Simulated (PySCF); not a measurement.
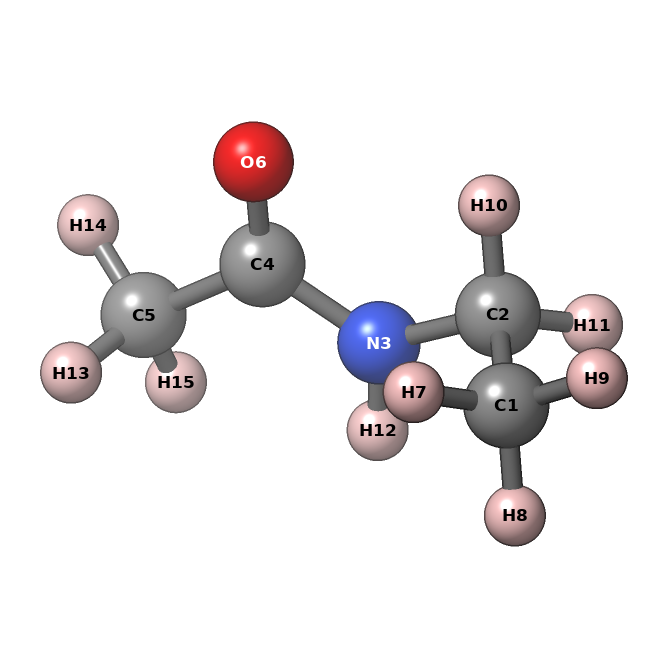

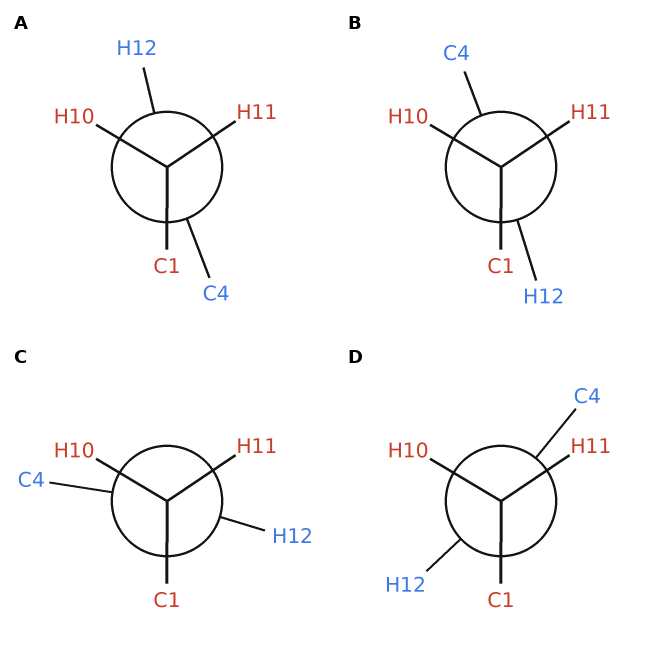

Atoms fade into the background with distance from the viewer. Bonds that would overlap in a projection are set slightly apart. The geometry was computed by an optimisation with PBE0-D3(BJ)/def2-SVP. No frequency run is at hand to confirm it as a minimum.

Q: Which Newman projection shows the view along C2–N3, with C2 in front?

A: C. The torsion angle C1–C2–N3–C4 is 99°, about perpendicular.

The PBE0-D3(BJ)/def2-SVP geometry optimisation behind this (15 atoms in its input) took 64 s on one thread (processor not recorded).
